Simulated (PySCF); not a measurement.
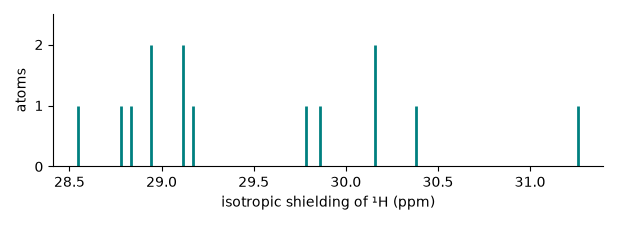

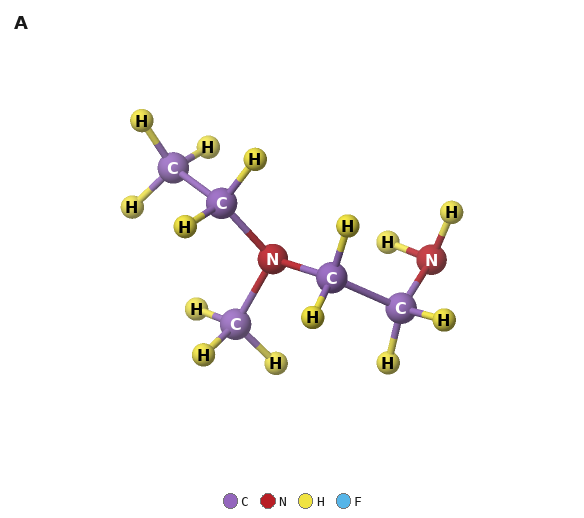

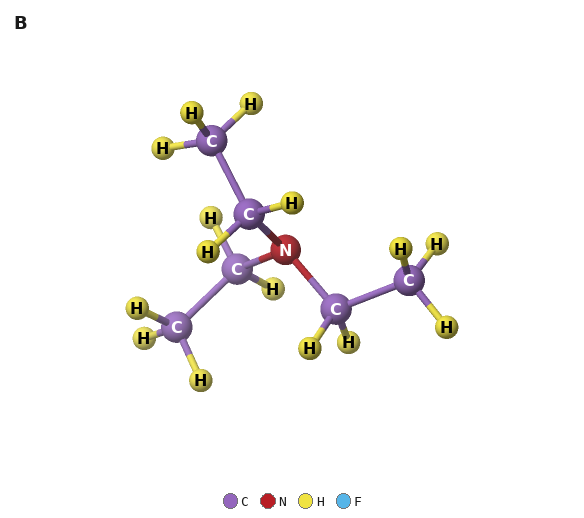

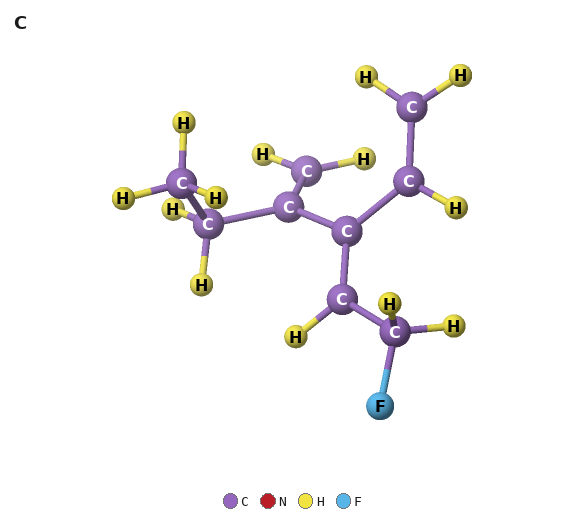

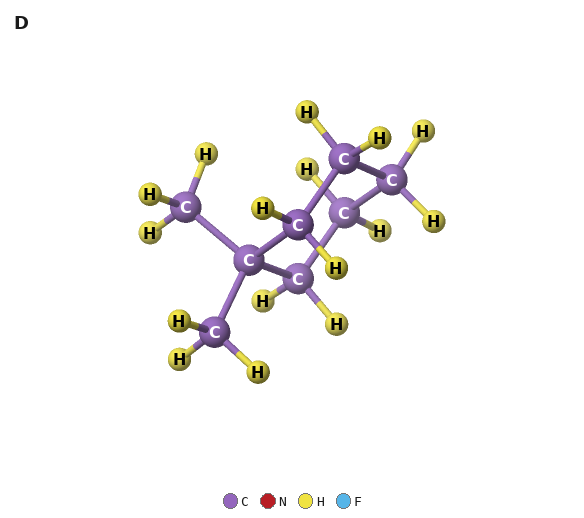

The sticks are computed shieldings of one of the molecules, for one fixed geometry (PBE0-D3(BJ)/def2-SVP) with near-equal lines merged to their mean. Low shielding means a high chemical shift. Method: GIAO PBE0/pcSseg-1 NMR shielding, non-relativistic, IEF-PCM water (PySCF 2.14.0).

> Match the spectrum to a structure.

A, `CCN(C)CCN`. Its 14 H atoms give lines at 28.55, 28.78, 28.83, 28.94 (2 atoms), 29.12 (2 atoms), 29.17, 29.78, 29.86, 30.16 (2 atoms), 30.38, 31.26 ppm.

Cost: 4 timed runs behind this (PBE0/pcSseg-1 NMR shielding; inputs of 21 to 24 atoms) took 77 s to 1.9 min of wall time each, on one thread (processor not recorded).
